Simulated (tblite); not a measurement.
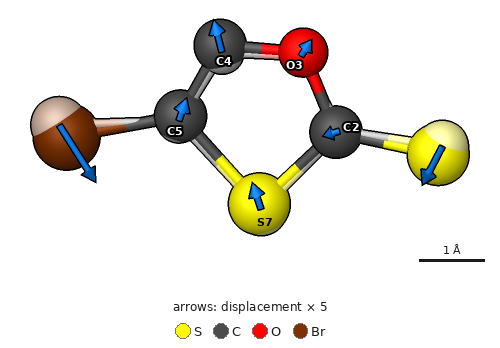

This is a relaxation of C3S2OBr (multiplicity 2). The starting structure is drawn faded, the final one solid; blue arrows show the displacements, 5 times their true length. The two geometries are superimposed by the best rigid fit.

A ball-and-stick model, seen at a tilt.

All numbers below come from tblite 0.8.0, GFN2-xTB geometry optimisation, gas phase. 

Atoms of which element are displaced furthest, and by how much?

Bromine: up to 0.22 Å, against 0.15 Å for sulfur.

Describe the change and its energy.

The Br atom moves most after the best rigid fit: 0.22 Å. By element the largest moves are Br 0.22 Å, S 0.15 Å, C 0.11 Å, O 0.07 Å. Some distances before and after: C–S 1.815 → 1.718 Å, C–O 1.254 → 1.317 Å, Br–C 1.906 → 1.854 Å, C–S 1.878 → 1.832 Å. Bond angles that change, for instance: Br–C–S 129.0° → 119.7°, C–C–Br 126.0° → 131.6°, O–C–C 121.2° → 116.4°. After 19 geometry steps the energy has fallen by 6.86 kcal/mol. The run took 0.11 s on 1 thread of Arm Neoverse V2 (shared host).
